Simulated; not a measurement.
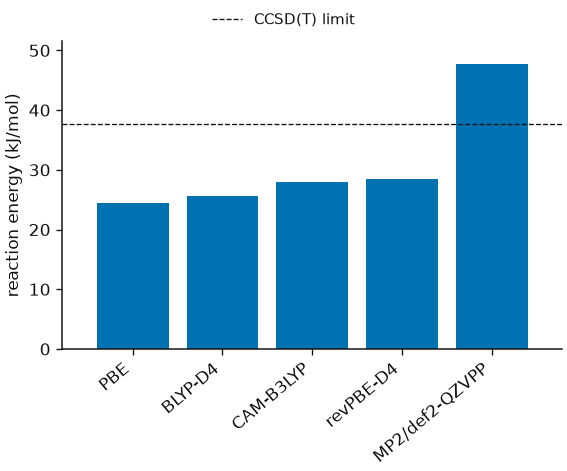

Electronic reaction energy of CH₈B₂Si (BC(B)[SiH3]) + SiH₂ClF (F[SiH2]Cl) → Si₂H₄ClF (F[SiH]([SiH3])Cl) + CH₆B₂ (BCB) (SMILES in brackets) at several levels (functionals in def2-TZVPP unless a basis is named), isolated molecules at PBE0-D4 triple-zeta geometries, minima by their frequencies, no zero-point or thermal terms. The line is frozen-core CCSD(T) at the basis limit (MP2 extrapolated from triple and quadruple zeta, plus CCSD(T) less MP2 in a smaller set). No dispersion term is added to PBE and CAM-B3LYP. The distance of MP2/def2-QZVPP to the limit includes basis error.

What range do the values span, the line included?

Answer. From 24.4 kJ/mol (PBE) to 47.7 kJ/mol (MP2/def2-QZVPP).

Which level comes closest to the line (CCSD(T) limit), and which misses most?

Answer. Closest revPBE-D4 (28.5 kJ/mol), against 37.7 kJ/mol; farthest PBE (24.4 kJ/mol).
